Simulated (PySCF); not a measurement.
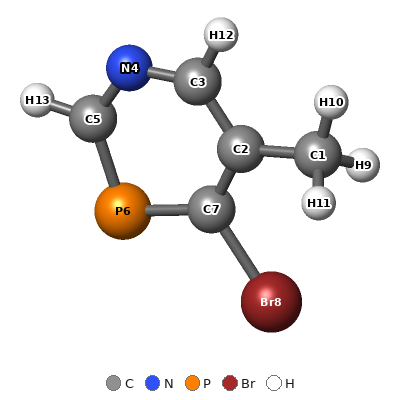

Structure of C₅H₅BrNP, SMILES Cc1cncpc1Br.

Kohn-Sham orbital energies near the frontier, PBE0/def2-SVPD in PySCF, at a GFN2-xTB geometry (no frequency check), isolated molecule; empty levels in grey, levels within 0.03 eV side by side.

Question: Where do the frontier orbitals lie?

Answer: HOMO at −7.27 eV, LUMO at −2.14 eV, 5.14 eV apart.

Question: List the levels with the atoms that carry most of them (a dash for levels above zero or within 0.03 eV of another, where shares mean little).

Answer:
| orbital | energy (eV) | Löwdin shares |
| --- | --- | --- |
| LUMO+1 | −1.43 | C5 23 %, C2 18 %, N4 17 % |
| LUMO | −2.14 | P6 33 %, C7 19 %, C3 17 % |
| HOMO | −7.27 | N4 46 %, P6 20 %, C5 11 % |
| HOMO−1 | −7.52 | P6 30 %, Br8 16 %, C5 15 % |
| HOMO−2 | −7.97 | Br8 28 %, C2 21 %, C7 12 % |

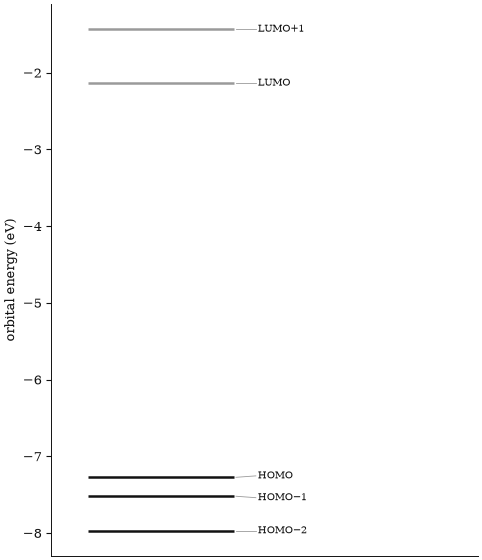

Note: the tight-binding geometry is rougher than a DFT one and adds to the error; spin-orbit coupling is left out, and with Br it can shift these levels and split any degenerate set.

Run time: the TDDFT PBE0/def2-SVPD run behind this (13 atoms in its input) needed 2.1 min of wall time on one thread (processor not recorded).
